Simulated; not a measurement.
Run report: C$_{5}$H$_{10}$O$_{2}$, single-point calculation

C$_{5}$H$_{10}$O$_{2}$ (4-methyl-1,3-dioxane), SMILES CC1CCOCO1, computed with RPA (PBE)/6-31G**, RKS.

A bond length was changed on purpose from its optimised value.

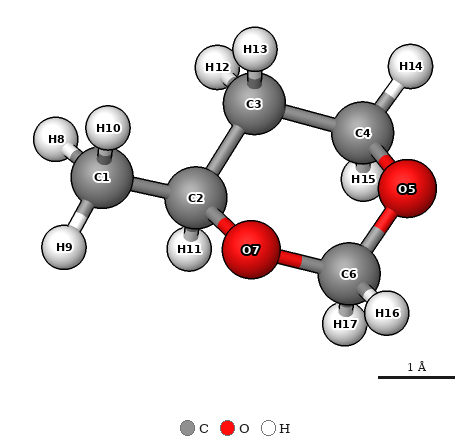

The structure (ball-and-stick view, seen at a tilt; atoms are numbered from 1 in the order of the input). Bond lengths as drawn: C–C 1.36 to 1.52 Å, C–H 1.09 to 1.11 Å and C–O 1.39 to 1.42 Å.

The input:
```yaml
crystal:
  periodic: [false, false, false]
  atoms:
    - {symbol: C, position_ang: [1.976388, 0.276860, -0.359379]}
    - {symbol: C, position_ang: [0.753190, -0.056410, 0.122000]}
    - {symbol: C, position_ang: [-0.262460, 1.072750, 0.036780]}
    - {symbol: C, position_ang: [-1.634390, 0.546810, 0.415380]}
    - {symbol: O, position_ang: [-1.953590, -0.597350, -0.349770]}
    - {symbol: C, position_ang: [-0.976720, -1.579310, -0.194560]}
    - {symbol: O, position_ang: [0.282280, -1.168280, -0.627060]}
    - {symbol: H, position_ang: [2.394008, 1.112400, 0.206661]}
    - {symbol: H, position_ang: [2.660498, -0.570270, -0.286969]}
    - {symbol: H, position_ang: [1.901528, 0.570400, -1.408759]}
    - {symbol: H, position_ang: [0.842840, -0.368380, 1.177400]}
    - {symbol: H, position_ang: [0.026170, 1.894370, 0.699210]}
    - {symbol: H, position_ang: [-0.285580, 1.453190, -0.989030]}
    - {symbol: H, position_ang: [-2.418890, 1.280950, 0.226680]}
    - {symbol: H, position_ang: [-1.657510, 0.289840, 1.486880]}
    - {symbol: H, position_ang: [-1.269790, -2.428250, -0.811240]}
    - {symbol: H, position_ang: [-0.921460, -1.877390, 0.869630]}
basis:
  gaussian: {orbitals: 6-31G_st__st_.json}
hamiltonian: {xc: {name: PBE}}
correlation: {method: rpa}
```

Hardware: 4 threads of Intel Xeon @ 2.50GHz (Skylake/Cascade Lake), 32 GiB of memory available, shared host.

Launched with:
```bash
dft run in.yaml --threads 4 --pin off --max-ram 12180MiB --events-out events.jsonl --progress --plain --runs-dir runs
```

The program's output:
```
Functional definition: PBE
  name "PBE"
  parameter kappa = 0.804
  parameter beta = 0.06672455060314922
  exchange = pbe_x(kappa = kappa, mu = beta*pi^2/3)
  correlation = pbe_c(beta = beta)
1495 factors; integrals over basis functions are off by at most 1.1e-3 eV
mean field evaluation 1: about -9418.3323 eV, gradient 7.1e1 eV
mean field evaluation 2: about -9418.3164 eV, gradient 7.1e1 eV
mean field evaluation 4: about -9429.5887 eV, gradient 1.4e1 eV
mean field evaluation 8: about -9429.9954 eV, gradient 6.4e-1 eV
mean field evaluation 16: about -9429.9961 eV, gradient 2.7e-4 eV
mean field -9429.99605168 eV, -346.5459630183 hartree, gradient 3.2e-6 eV, S^2 0.000000; 0 other end points of the search recorded, 0 dependent functions left out
7 core orbitals not correlated: weight in the atoms' cores, before any rotation towards them, 1.000 or more for the frozen orbitals, at most 0.000 for the correlated occupied ones
reference -9382.69358731 eV, -344.8076295154 hartree; 21, 21 occupied and 127, 127 virtual orbitals, 1495 factors
Total energy: -9428.98180662 eV, -346.5086901998 hartree
```

Summary:

- outcome: converged
- total energy: −346.508690 hartree
- SCF energy: −346.545964 hartree
- correlation energy: −1.701061 hartree
- basis functions: 155
- SCF solution under orbital rotations: stable
- wall time: 3.9 s (CPU time 13 s)
- peak memory: 0.36 GiB
